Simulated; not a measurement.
## Calibrating MP2/def2-TZVPP on molecular compounds of Au

The vertical ionisation energy (cation less neutral) in eV of 8 molecular compounds of Au: x at MP2/def2-TZVPP, y at CCSD(T)/def2-TZVPP. Shapes, held fixed at every level: PBE0-D4/def2-TZVP. Flexible molecules stand in one conformer, not always the lowest. Programs: an electronic-structure code.

| molecule | x (eV) | y (eV) |
| --- | --- | --- |
| C4H9AuN2 (SMILES CC#[N+][Au-][N](C)C) | 6.61 | 6.23 |
| Au(NH3)(SH) | 7.93 | 7.76 |
| C2H7AuS2 (SMILES C[S+](C)[Au-][SH]) | 7.95 | 7.79 |
| C3H6AuNO (SMILES CC#[N+][Au-][O]C) | 8.30 | 7.76 |
| AuSi2NH8O (SMILES [OH2+][Au-][N]([SiH3])[SiH3]) | 8.62 | ? |
| AuBr (bromogold) | 10.13 | 9.92 |
| AuOH (SMILES [OH][Au]) | 10.42 | 9.84 |
| AuCl (gold monochloride) | 10.64 | 10.36 |

**Question.** Fit y = c + s·x to the known rows and predict y for AuSi2NH8O.

**Answer.** 
1. Means of the 7 rows: x = 8.8543, y = 8.523.
2. Σ(Δx)² = 14.284, Σ(Δx·Δy) = 14.062, so the slope is 14.062/14.284 = 0.98446.
3. Intercept: 8.523 − (0.98446) × 8.8543 = -0.194. The largest residual of the fit is 0.22.
4. AuSi2NH8O: -0.194 + 0.98446 × 8.62 = 8.29 eV.

CCSD(T)/def2-TZVPP gives 8.14 eV, so the prediction is off by +0.15 eV, within the largest residual. Uncorrected, MP2/def2-TZVPP misses AuSi2NH8O by +0.48 eV, and the other rows by 0.33 on average. The line removes about 70 % of this miss. Left out in turn, the other rows are missed by 0.21 eV on average. Cations run unrestricted. For atoms past krypton def2 sets carry core potentials with scalar relativity. Relativity is left out for Br. Outer-core shells of Au, Br are correlated, in sets that cover them unevenly.

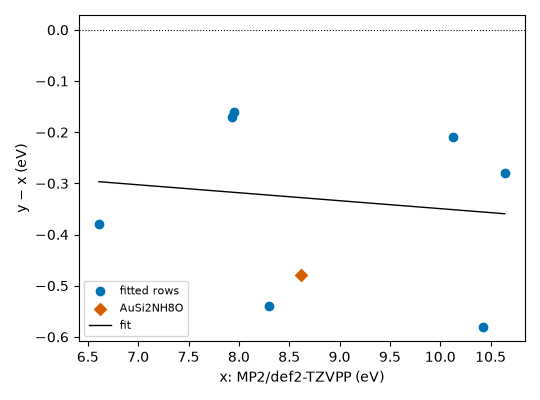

The correction y − x against x, with the fitted line and the withheld molecule.

Cost: 8 timed runs behind this (CCSD(T)/def2-TZVPP single point; inputs of 2 to 16 atoms) took 3 to 27 s of wall time each (median 9.5 s), on 2 threads of AMD EPYC 7R13 (where recorded), plus one NVIDIA H100 GPU for 5 of the runs. Launch command of the longest: `dft run in.yaml --threads 2 --pin off --events-out ev --progress --plain --max-ram 32768MiB --backend cuda --devices 0, --max-vram 18GiB`. Some hosts and some GPUs were shared with other jobs. The program was a development build.
